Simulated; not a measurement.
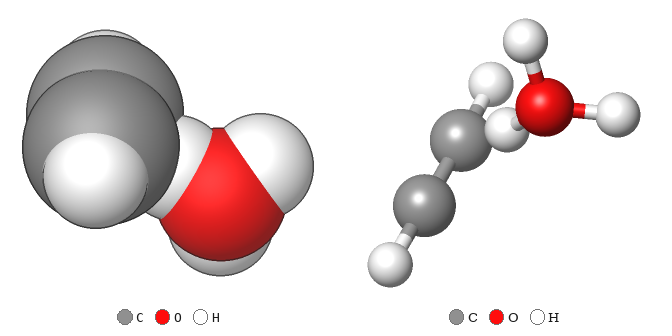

Both panels show the same species.

The species has charge +1 and is a spin singlet. The geometry was computed by an optimisation with PBE0-D4/def2-TZVP. No frequency run is at hand to confirm it as a minimum.

Count the atoms of each element.

Answer. C₂H₅O⁺, 8 atoms: 2 carbon, 5 hydrogen and 1 oxygen. Judged by distances it falls into 2 fragments: C2H2, H3O.

How many sets of symmetry-equivalent atoms are there?

Answer. 7: 1 C, 1 C, 1 O, 1 H, 1 H, 1 H, 2 H.

Time and hardware: a run of the PBE0-D4/def2-TZVP calculation behind this took 17 s (wall time) on 2 threads of Intel Xeon Platinum 8259CL. Shared host; development build.
